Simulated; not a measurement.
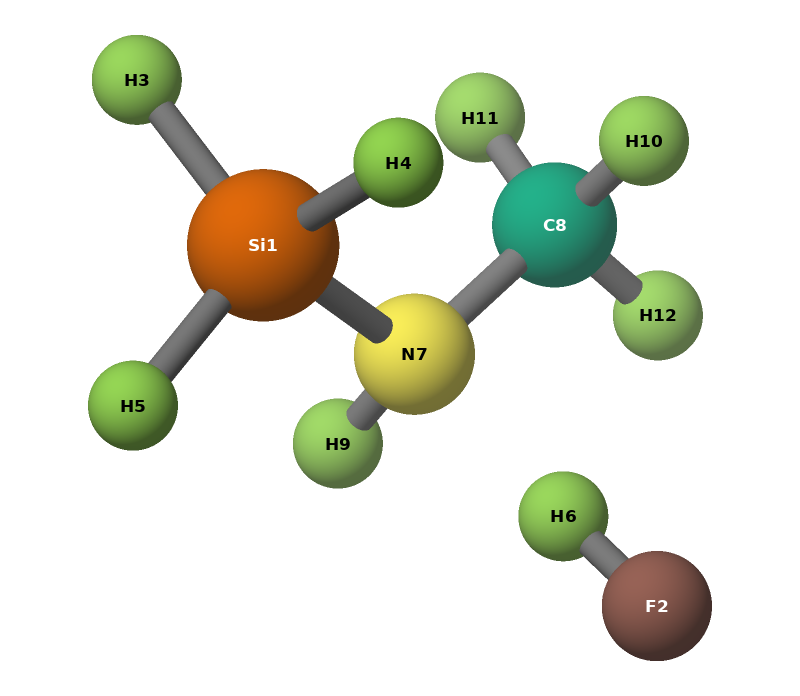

Numbered structure. Computed geometry: PBE0-D4/def2-TZVP optimisation. No frequency run is at hand to confirm it as a minimum.

Give the bond lengths.

| bond | length (Å) |
| --- | --- |
| Si1–H3 | 1.491 |
| Si1–H4 | 1.482 |
| Si1–H5 | 1.482 |
| Si1–N7 | 1.751 |
| F2–H6 | 0.961 |
| N7–C8 | 1.464 |
| N7–H9 | 1.013 |
| C8–H10 | 1.092 |
| C8–H11 | 1.095 |
| C8–H12 | 1.091 |

Cost: the PBE0-D4/def2-TZVP run behind this (12 atoms in its input) took 29 s of wall time on 4 threads of Arm Neoverse V2. The host was shared with other jobs. The program was a development build.
